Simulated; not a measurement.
# Bridging oxygens in 67SiO₂–33BaO (mol %) glass

A 67SiO₂–33BaO (mol %) glass at 3.58 g/cm³. 131 atoms were held at 4000 K as a melt, then quenched to 300 K at 50 K/ps, with the pair potential of Pedone and co-workers (2006). After that the atoms were relaxed with RPBE in the fixed cell. At this density RPBE finds a pressure of 2.4 GPa: the cell would rather grow.

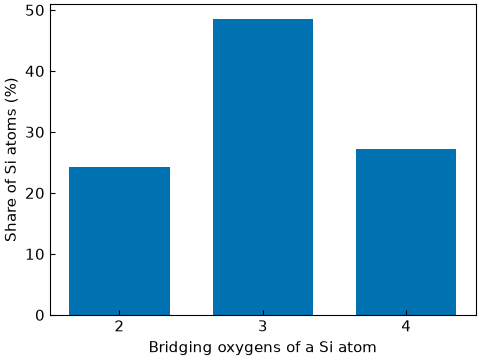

All 33 Si atoms have four oxygen neighbours. Bonds to Ba aren't counted here. An oxygen bridges where it is bound to two or more Si atoms: 50 of the 82 oxygens do, 32 hang on one such atom. On average a Si atom has 3.03 bridging oxygens. The composition alone fixes this mean: with 82 oxygens for 33 fourfold Si atoms and no oxygen left over, it has to be 8 − 2 × 82/33 = 3.03. The spread about it is the melt's doing. Neighbouring units (each a Si atom with its oxygens) share one corner each, never an edge.

Unless a measurement is named, the values are calculated.

Run time: 4.4 min on 4 threads of Arm Neoverse V2, shared host (relaxation of atoms, RPBE, Ba16Si33O82, 131 atoms, k-mesh 1×1×1, cutoff 420 eV).
